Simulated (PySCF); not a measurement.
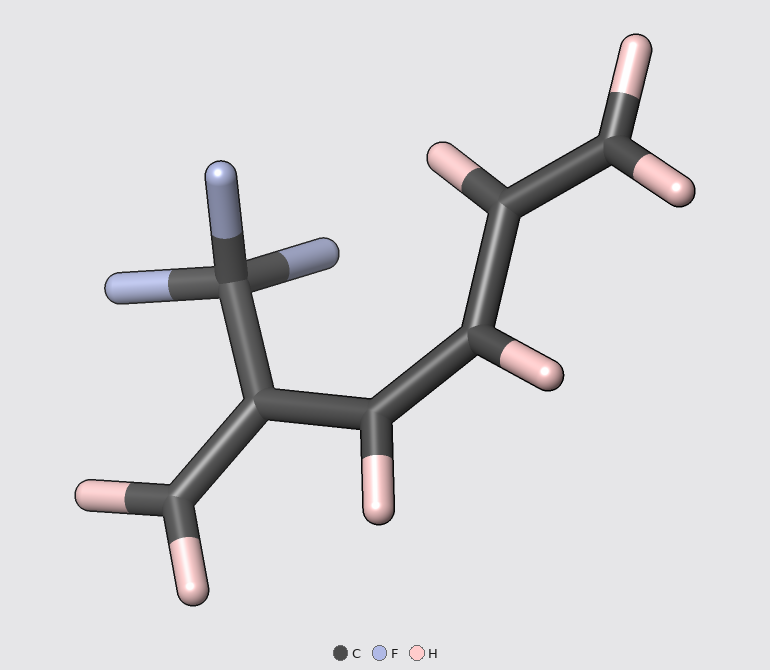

Computed geometry: GFN2-xTB optimisation. No frequency run is at hand to confirm it as a minimum. Properties computed with PBE0/pcSseg-1, gas phase (PySCF 2.14.0).

Q: Estimate the HOMO–LUMO gap.

A: 4.85 eV.

Q: Estimate the dipole moment.

A: 2.17 D.

Q: Give the HOMO energy (Kohn–Sham orbital) at this level.

A: −6.69 eV.

The PBE0/pcSseg-1 NMR shielding run behind this (17 atoms in its input) took 81 s of wall time on one thread of Arm Neoverse N1, with a peak memory of 0.94 GiB. The host was shared with other jobs.
